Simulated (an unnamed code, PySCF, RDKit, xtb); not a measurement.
# Isomers of C4H8SSe, a sample narrowed down, part 2 of 2

Which of a sample of isomers of C4H8SSe is the most stable in the gas at 298.15 K, and what are its properties? The sample is small against all isomers, and the most stable one of this formula need not be in it.

xtb, the unnamed code and PySCF; isolated molecules. The steps go on from the part before.

## 11. c689c at CCSD(T)/def2-SVP

input.yaml reads:

```yaml
crystal:
  periodic: [false, false, false]
  atoms:
    - symbol: C
      position_ang: [-1.879086, 0.360708, 0.759694]
    - symbol: C
      position_ang: [-0.898530, -0.774594, 0.870007]
    - symbol: C
      position_ang: [-1.422454, -2.122963, 0.434841]
    - symbol: C
      position_ang: [-0.807286, -3.341706, 1.101897]
    - symbol: S
      position_ang: [0.622666, -0.566422, 1.437607]
    - symbol: Se
      position_ang: [-1.234588, -2.187054, -1.563376]
    - symbol: H
      position_ang: [-1.388735, 1.327855, 0.922416]
    - symbol: H
      position_ang: [-2.373955, 0.352747, -0.224797]
    - symbol: H
      position_ang: [-2.668787, 0.230465, 1.521977]
    - symbol: H
      position_ang: [-2.519281, -2.129314, 0.545302]
    - symbol: H
      position_ang: [0.278483, -3.370795, 0.938257]
    - symbol: H
      position_ang: [-0.976338, -3.299506, 2.190728]
    - symbol: H
      position_ang: [-1.257014, -4.263315, 0.706572]
    - symbol: H
      position_ang: [0.232288, -2.032944, -1.508128]
basis:
  gaussian:
    orbitals: def2-SVP
total_charge: 0
correlation:
  method: ccsd_t
  frozen_orbitals: {Se: 9, H: 0, C: 1, S: 5}
```

Run with:

```
$ dft run input.yaml --threads 4 --pin off --max-ram 7830MiB --events-out events.jsonl --progress --plain --runs-dir runs
```

Output, shortened:

```text
Warning: RAYON_NUM_THREADS=4 ignored (pool sized by the plan → 4); use --threads N
Functional definition: HF
  name "HF"
[...]
1470 factors; integrals over basis functions are off by at most 1.5e-3 eV
[...]
mean field -80353.70414077 eV, -2952.9441614764 hartree, gradient 5.5e-6 eV, S^2 0.000000; 1 other end points of the search recorded, 0 dependent functions left out; unrestricted orbitals would lower it
18 core orbitals not correlated: weight in the atoms' cores, before any rotation towards them, 1.000 or more for the frozen orbitals, at most 0.000 for the correlated occupied ones
reference -80353.70414077 eV, -2952.9441614764 hartree; 23, 23 occupied and 105, 105 virtual orbitals, 1470 factors
second order -25.42828716 eV of doubles, -0.00000000 eV of singles
cycle   1  -26.09491995 eV  change   -6.7e-1 eV  update   1.3e-1
[...]
cycle  10  -26.99875884 eV  change    4.2e-5 eV  update   4.6e-5
perturbative correction -0.95899575 eV, -0.0352424438 hartree
Total energy: -80381.66189536 eV, -2953.9715900070 hartree
```

Wall time 39 s (4 threads of Arm Neoverse V1, shared host); peak memory 1.2 GiB.

For c689c the log finds that unrestricted Hartree-Fock orbitals lie lower, a sign to watch the closed-shell reference there.

## 12. The ranking

Energies in kcal/mol from c913b; G adds the thermal terms to the CCSD(T)/def2-SVP + MP2/def2-TZVPP - MP2/def2-SVP energy. The columns left of the relaxed level are at the tight-binding geometries.

```tsv
label	SMILES	spin	GFN2-xTB	HF/STO-3G	r2SCAN-D4/def2-SVP	B3LYP-D3(BJ)/def2-SVP	HF/def2-SVP	MP2/def2-SVP	CCSD(T)/def2-SVP + MP2/def2-TZVPP - MP2/def2-SVP	G	share at equilibrium	T1
c913b	C1CSC[Se]C1	singlet	0.0	0.0	0.0	0.0	0.0	0.0	0.0	0.0	95.3 %	0.009
c689c	CC(=S)[C@H](C)[SeH]	singlet	6.6	46.8	4.9	3.8	2.2	1.4	6.6	1.8	4.5 %	0.013
c453b	CC1(S)C[Se]C1	singlet	2.7	19.6	8.2	8.6	7.4	5.2	6.5	3.9	0.1 %	0.009
c360c	SCC1C[Se]C1	singlet	6.2	19.9	12.4	11.9	8.4	9.9	10.1	7.5	< 0.1 %	0.008
```

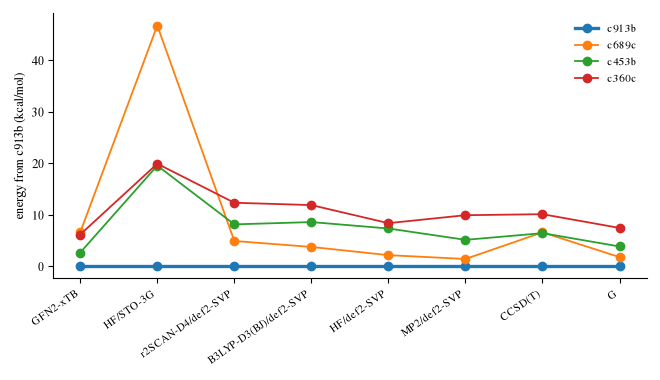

The finalists at each level, measured from c913b.

Lowest found: c913b, `C1CSC[Se]C1`, a singlet. Bond lengths: C1–C2 1.538 Å, C1–C4 1.530 Å, C2–S5 1.832 Å, C3–S5 1.821 Å, C3–Se6 1.997 Å, C4–Se6 1.972 Å, C1–H7 1.104 Å, C1–H8 1.103 Å, C2–H9 1.099 Å, C2–H10 1.100 Å, C3–H11 1.100 Å, C3–H12 1.098 Å, C4–H13 1.099 Å, C4–H14 1.098 Å. Some angles: C1–C2–S5 113.1°, C2–C1–C4 114.3°, C1–C4–Se6 113.2°, C2–S5–C3 98.6°, S5–C3–Se6 115.1°, C3–Se6–C4 96.2°, C1–C2–H9 111.2°, C1–C2–H10 111.1°, S5–C2–H9 106.2°, S5–C2–H10 107.5°.

```xyz
14

C    -1.5791   -0.5134    1.3987
C    -0.8687   -1.7918    1.8758
C    -0.4675   -3.0305   -0.5682
C    -1.9034   -0.4927   -0.0965
S    -1.4043   -3.2925    0.9709
Se   -0.4220   -1.1443   -1.2234
H    -2.5283   -0.3926    1.9497
H    -0.9439    0.3509    1.6568
H    -1.0701   -1.9856    2.9392
H     0.2218   -1.7063    1.7587
H     0.5826   -3.3315   -0.4415
H    -0.9346   -3.6707   -1.3288
H    -2.1160    0.5260   -0.4507
H    -2.7749   -1.1212   -0.3212
```

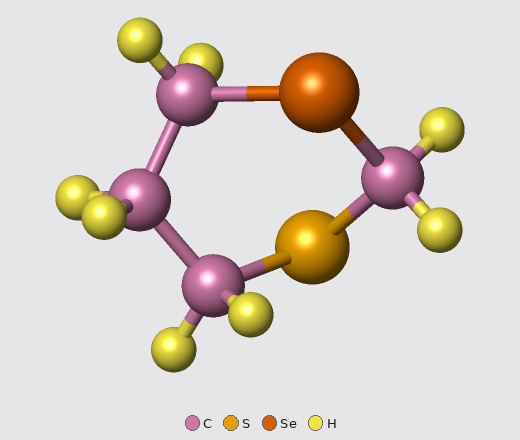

The lowest structure found, seen from a chosen angle (carbon pink, sulfur amber, selenium orange, hydrogen yellow).

## 13. Density, orbitals and dipole (PBE0/def2-SVPD)

input.yaml reads:

```yaml
basis:
  gaussian: {orbitals: def2-SVPD}
crystal:
  periodic: [false, false, false]
  atoms:
    - symbol: C
      position_ang: [-1.579058, -0.513430, 1.398725]
    - symbol: C
      position_ang: [-0.868678, -1.791813, 1.875823]
    - symbol: C
      position_ang: [-0.467459, -3.030536, -0.568178]
    - symbol: C
      position_ang: [-1.903395, -0.492707, -0.096536]
    - symbol: S
      position_ang: [-1.404306, -3.292471, 0.970910]
    - symbol: Se
      position_ang: [-0.422035, -1.144331, -1.223435]
    - symbol: H
      position_ang: [-2.528303, -0.392649, 1.949723]
    - symbol: H
      position_ang: [-0.943888, 0.350861, 1.656794]
    - symbol: H
      position_ang: [-1.070088, -1.985574, 2.939182]
    - symbol: H
      position_ang: [0.221839, -1.706340, 1.758679]
    - symbol: H
      position_ang: [0.582595, -3.331535, -0.441546]
    - symbol: H
      position_ang: [-0.934589, -3.670732, -1.328762]
    - symbol: H
      position_ang: [-2.116003, 0.525980, -0.450736]
    - symbol: H
      position_ang: [-2.774873, -1.121214, -0.321244]
hamiltonian: {xc: pbe0}
output: {forces: true, orbitals: {seedname: orbitals}}
```

Run with:

```
$ dft run input.yaml --threads 4 --pin off --max-ram 7830MiB --events-out events.jsonl --progress --plain --runs-dir runs
```

Output, shortened:

```text
Warning: RAYON_NUM_THREADS=4 ignored (pool sized by the plan → 4); use --threads N
Functional definition: PBE0
  name "PBE0"
[...]
2076 factors; integrals over basis functions are off by at most 1.2e-3 eV
[...]
mean field -80432.88104168 eV, -2955.8538589170 hartree, gradient 1.7e-5 eV, S^2 0.000000; 0 other end points of the search recorded, 0 dependent functions left out
[...]
Atom 9 at     0.221839    -1.706340     1.758679 Å, force    -0.041479    -0.011006    -0.010680 eV/Å
Atom 10 at     0.582595    -3.331535    -0.441546 Å, force    -0.046785     0.024053     0.033780 eV/Å
Atom 11 at    -0.934589    -3.670732    -1.328762 Å, force    -0.006287     0.044364     0.020531 eV/Å
Atom 12 at    -2.116003     0.525980    -0.450736 Å, force     0.015304    -0.053149     0.024302 eV/Å
Atom 13 at    -2.774873    -1.121214    -0.321244 Å, force     0.027321     0.018300     0.000018 eV/Å
Dipole moment:    -0.028885     0.172637     0.202864 e Å
```

It took 7.5 s on 4 threads of Arm Neoverse V1, shared host; peak memory 0.82 GiB.

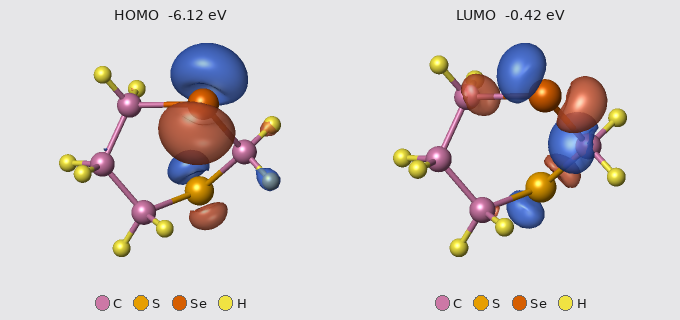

Frontier orbitals of this run, surfaces at ±0.2 Å^-3/2.

## 14. Electronic excitations (TD-PBE0/def2-SVPD)

An in-house driver calls PySCF's response routines at TD-PBE0/def2-SVPD; it has no typed input.

Output:

```text
coarse grid: 54144 points
cycle   1  E = -2955.8376521147  dE = -4.459e-01  |g| = 2.380e-01  |ddm| = 4.927e+00
cycle   2  E = -2955.8423156754  dE = -4.664e-03  |g| = 2.111e-01  |ddm| = 7.838e-01
cycle   3  E = -2955.8526951172  dE = -1.038e-02  |g| = 6.404e-02  |ddm| = 3.445e-01
cycle   4  E = -2955.8538044354  dE = -1.109e-03  |g| = 1.639e-02  |ddm| = 1.327e-01
cycle   5  E = -2955.8538794937  dE = -7.506e-05  |g| = 6.264e-03  |ddm| = 3.341e-02
cycle   6  E = -2955.8538889730  dE = -9.479e-06  |g| = 1.374e-03  |ddm| = 1.050e-02
final grid: 112632 points
cycle   7  E = -2955.8539066888  dE =  5.565e-07  |g| = 2.100e-03  |ddm| = 9.450e-03
cycle   8  E = -2955.8539048872  dE =  1.802e-06  |g| = 3.351e-03  |ddm| = 7.082e-03
cycle   9  E = -2955.8539078658  dE = -2.979e-06  |g| = 1.210e-04  |ddm| = 4.271e-03
cycle  10  E = -2955.8539078703  dE = -4.503e-09  |g| = 3.099e-05  |ddm| = 2.553e-04
cycle  11  E = -2955.8539078706  dE = -2.365e-10  |g| = 6.300e-06  |ddm| = 5.071e-05
converged SCF energy = -2955.8539078706

Static polarisability (au): isotropic 94.536, principal 79.025 99.571 105.012

Singlet excitations
state   eV       nm        f      main configurations
  1   4.2488    291.8   0.00292   H->L 0.95
  2   4.9403    251.0   0.01229   H-1->L 0.86
  3   5.3034    233.8   0.00592   H->L+1 0.91
  4   5.6032    221.3   0.04562   H->L+2 0.86
  5   5.8417    212.2   0.00219   H->L+3 0.43, H-1->L+1 0.38
  6   5.9200    209.4   0.01114   H-1->L+1 0.46, H->L+3 0.39, H-1->L+2 0.10
  7   6.1506    201.6   0.01748   H->L+4 0.85, H-1->L+2 0.10
  8   6.1892    200.3   0.00825   H->L+5 0.70, H-1->L+2 0.16

Triplet excitations (Tamm-Dancoff, eV): 3.8112 4.4870 4.7534
```

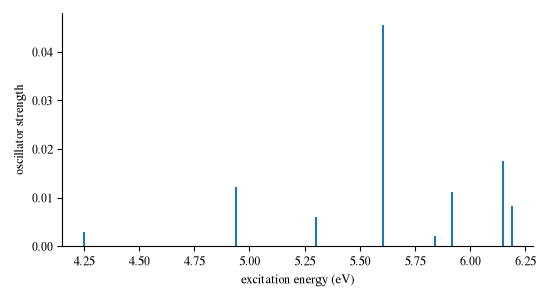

Vertical excitations as sticks.

The roots found:

```tsv
excited state	energy (eV)	strength
1	4.249	0.0029
2	4.940	0.0123
3	5.303	0.0059
4	5.603	0.0456
5	5.842	0.0022
6	5.920	0.0111
7	6.151	0.0175
8	6.189	0.0083
```

## 15. NMR shieldings (GIAO PBE0/pcSseg-1)

An in-house driver calls PySCF's response routines at GIAO PBE0/pcSseg-1; it has no typed input.

Output:

```text
coarse grid: 54144 points
cycle   1  E = -2956.0462596615  dE = -5.152e-01  |g| = 6.836e-01  |ddm| = 3.584e+00
cycle   2  E = -2956.0527138837  dE = -6.454e-03  |g| = 4.226e-01  |ddm| = 4.962e-01
cycle   3  E = -2956.0669571786  dE = -1.424e-02  |g| = 1.380e-01  |ddm| = 3.664e-01
cycle   4  E = -2956.0708847522  dE = -3.928e-03  |g| = 3.778e-02  |ddm| = 1.825e-01
cycle   5  E = -2956.0712768278  dE = -3.921e-04  |g| = 6.688e-03  |ddm| = 4.377e-02
cycle   6  E = -2956.0712873935  dE = -1.057e-05  |g| = 1.710e-03  |ddm| = 9.227e-03
cycle   7  E = -2956.0712880985  dE = -7.050e-07  |g| = 7.449e-04  |ddm| = 2.259e-03
final grid: 112632 points
cycle   8  E = -2956.0713095098  dE =  1.501e-07  |g| = 1.123e-03  |ddm| = 2.265e-03
cycle   9  E = -2956.0713089921  dE =  5.178e-07  |g| = 1.784e-03  |ddm| = 2.494e-03
cycle  10  E = -2956.0713098447  dE = -8.527e-07  |g| = 9.154e-05  |ddm| = 1.556e-03
cycle  11  E = -2956.0713098464  dE = -1.682e-09  |g| = 8.404e-06  |ddm| = 8.797e-05
cycle  12  E = -2956.0713098464  dE = -3.638e-12  |g| = 5.152e-06  |ddm| = 1.879e-05
converged SCF energy = -2956.0713098464

GIAO shielding tensors (ppm)
atom      isotropic    diamagn.    paramagn.     s11        s22        s33       span
  0 C      157.382     244.543     -87.161    152.165    153.672    166.308     14.143
  1 C      152.845     246.374     -93.529    138.096    151.707    168.733     30.637
  2 C      149.314     246.488     -97.174    111.240    163.875    172.828     61.588
  3 C      158.263     246.850     -88.587    141.146    160.797    172.847     31.701
  4 S      564.638    1052.693    -488.056    455.858    521.416    716.638    260.780
  5 Se    1664.360    2999.524   -1335.164   1373.239   1592.607   2027.235    653.996
  6 H       29.495      28.436       1.059     23.944     27.210     37.331     13.387
  7 H       29.626      29.902      -0.277     24.646     27.466     36.765     12.119
  8 H       29.035      27.257       1.777     22.979     26.948     37.178     14.199
  9 H       28.550      28.959      -0.409     24.748     26.105     34.798     10.050
 10 H       27.602      28.531      -0.930     20.305     26.544     35.956     15.651
 11 H       27.735      27.859      -0.124     20.367     26.527     36.311     15.944
 12 H       29.367      29.802      -0.435     23.069     27.118     37.913     14.844
 13 H       28.080      29.276      -1.196     23.352     25.469     35.420     12.068
```

Isotropic shieldings, averaged over atoms that the bond graph makes equivalent (absolute, not shifts; non-relativistic, which misses 10 ppm and more beside bromine and heavier atoms):

```tsv
atoms	shielding (ppm)
C1	157.4
C2	152.8
C3	149.3
C4	158.3
S5	564.6
Se6	1664.4
H7, H8	29.56
H9, H10	28.79
H11, H12	27.67
H13, H14	28.72
```

## 16. The cation at the same geometry (PBE0/def2-SVPD)

input.yaml reads:

```yaml
crystal:
  periodic: [false, false, false]
  atoms:
    - {symbol: C, position_ang: [-1.579058, -0.513430, 1.398725]}
    - {symbol: C, position_ang: [-0.868678, -1.791813, 1.875823]}
    - {symbol: C, position_ang: [-0.467459, -3.030536, -0.568178]}
    - {symbol: C, position_ang: [-1.903395, -0.492707, -0.096536]}
    - {symbol: S, position_ang: [-1.404306, -3.292471, 0.970910]}
    - {symbol: Se, position_ang: [-0.422035, -1.144331, -1.223435]}
    - {symbol: H, position_ang: [-2.528303, -0.392649, 1.949723]}
    - {symbol: H, position_ang: [-0.943888, 0.350861, 1.656794]}
    - {symbol: H, position_ang: [-1.070088, -1.985574, 2.939182]}
    - {symbol: H, position_ang: [0.221839, -1.706340, 1.758679]}
    - {symbol: H, position_ang: [0.582595, -3.331535, -0.441546]}
    - {symbol: H, position_ang: [-0.934589, -3.670732, -1.328762]}
    - {symbol: H, position_ang: [-2.116003, 0.525980, -0.450736]}
    - {symbol: H, position_ang: [-2.774873, -1.121214, -0.321244]}
basis:
  gaussian: {orbitals: def2-SVPD}
magnetization: {spin_polarized: true, initial_magnetization: 1}
total_charge: 1
hamiltonian: {xc: {name: PBE0}}
```

Run with:

```
$ dft run input.yaml --threads 4 --pin off --max-ram 7830MiB --events-out events.jsonl --progress --plain --runs-dir runs
```

Output, shortened:

```text
Warning: RAYON_NUM_THREADS=4 ignored (pool sized by the plan → 4); use --threads N
Functional definition: PBE0
  name "PBE0"
[...]
1937 factors; their error is unknown
[...]
mean field -80424.86071967 eV, -2955.5591175192 hartree, gradient 3.7e-5 eV, S^2 0.755147; 2 other end points of the search recorded, 0 dependent functions left out
reference -80424.86077909 eV, -2955.5591197031 hartree; 41, 40 occupied and 171, 172 virtual orbitals, 1937 factors
Total energy: -80424.86077909 eV, -2955.5591197031 hartree
```

Run time: 15 s. Hardware: 4 threads of Arm Neoverse V1, shared host; peak memory 1.1 GiB.

Difference from the parent: 8.02 eV.

## 17. The anion at the same geometry (PBE0/def2-SVPD)

Edit input.yaml of step 16 so:

```diff
@@ -19,4 +19,5 @@
   gaussian: {orbitals: def2-SVPD}
+total_charge: -1
+hamiltonian: {xc: pbe0}
 magnetization: {spin_polarized: true, initial_magnetization: 1}
-total_charge: 1
-hamiltonian: {xc: {name: PBE0}}
+scf: {lower_state_search: off}
```

Run with:

```
$ dft run input.yaml --threads 4 --pin off --max-ram 7830MiB --events-out events.jsonl --progress --plain --runs-dir runs
```

Output, shortened:

```text
Warning: RAYON_NUM_THREADS=4 ignored (pool sized by the plan → 4); use --threads N
Functional definition: PBE0
  name "PBE0"
[...]
1937 factors; their error is unknown
[...]
mean field -80432.00576834 eV, -2955.8216932147 hartree, gradient 6.1e-6 eV, S^2 0.751727; 0 other end points of the search recorded, 0 dependent functions left out
reference -80432.00581264 eV, -2955.8216948429 hartree; 42, 41 occupied and 170, 171 virtual orbitals, 1937 factors
Total energy: -80432.00581264 eV, -2955.8216948429 hartree
Checks for a lower state left out: stability, starts, cluster_reference, orbital_swaps, neighbouring_geometries, increment
```

It took 9.9 s on 4 threads of Arm Neoverse V1, shared host; peak memory 0.94 GiB.

Parent less the species with the added electron: -0.88 eV. The extra electron isn't bound at this geometry, so the number measures the basis, not the molecule.

## 18. The triplet at the same geometry (PBE0/def2-SVPD)

Edit input.yaml of step 17 so:

```diff
@@ -18,6 +18,8 @@
 basis:
-  gaussian: {orbitals: def2-SVPD}
-total_charge: -1
-hamiltonian: {xc: pbe0}
-magnetization: {spin_polarized: true, initial_magnetization: 1}
-scf: {lower_state_search: off}
+  gaussian:
+    orbitals: def2-SVPD
+magnetization:
+  spin_polarized: true
+  initial_magnetization: 2
+hamiltonian:
+  xc: pbe0
```

Run with:

```
$ dft run input.yaml --threads 4 --pin off --max-ram 7830MiB --events-out events.jsonl --progress --plain --runs-dir runs
```

Output, shortened:

```text
Warning: RAYON_NUM_THREADS=4 ignored (pool sized by the plan → 4); use --threads N
Functional definition: PBE0
  name "PBE0"
[...]
1937 factors; their error is unknown
[...]
mean field -80428.97469460 eV, -2955.7103033096 hartree, gradient 1.8e-5 eV, S^2 2.005768; 4 other end points of the search recorded, 0 dependent functions left out
reference -80428.97474865 eV, -2955.7103052959 hartree; 42, 40 occupied and 170, 172 virtual orbitals, 1937 factors
Total energy: -80428.97474865 eV, -2955.7103052959 hartree
```

It took 20 s on 4 threads of Arm Neoverse V1, shared host; peak memory 1.1 GiB.

It lies 3.91 eV above the singlet.

## 19. Results

What follows sums up all 2 parts.

| quantity | value |
| --- | --- |
| lowest structure found | C1CSC[Se]C1, singlet |
| next finalist | CC(=S)[C@H](C)[SeH], singlet, 1.8 kcal/mol higher in G |
| share at equilibrium, among the finalists | 95.3 % |
| funnel | 33 starts, 32 minima at GFN2-xTB, 19 screening runs, 6 relaxed, 4 ranked |
| dipole moment (PBE0/def2-SVPD) | 1.29 D |
| HOMO energy (PBE0/def2-SVPD) | -6.12 eV |
| LUMO energy (PBE0/def2-SVPD) | -0.42 eV |
| HOMO–LUMO gap (PBE0/def2-SVPD) | 5.69 eV |
| lowest excitation (TD-PBE0/def2-SVPD) | 4.25 eV (f = 0.003) |
| strongest of the states computed, same level | 5.60 eV (f = 0.046) |
| lowest triplet excitation, same level, Tamm-Dancoff | 3.81 eV |
| vertical ionisation energy | 8.02 eV |
| vertical electron affinity | -0.88 eV (unbound: the value depends on the basis) |
| vertical triplet less singlet | +3.91 eV |

In words: The search ends on `C1CSC[Se]C1`. The margin, 1.8 kcal/mol, is modest. GFN2-xTB, HF/STO-3G, r2SCAN-D4/def2-SVP, B3LYP-D3(BJ)/def2-SVP, HF/def2-SVP and MP2/def2-SVP already put its bonding pattern lowest among the structures in one piece. 13 minima inside the window were never screened. Lowest found is not proven lowest: the search is finite, and each finalist counts with one conformer. Only 11 drawn patterns were tried, so whole families of isomers are missing, and the result ranks this sample alone.
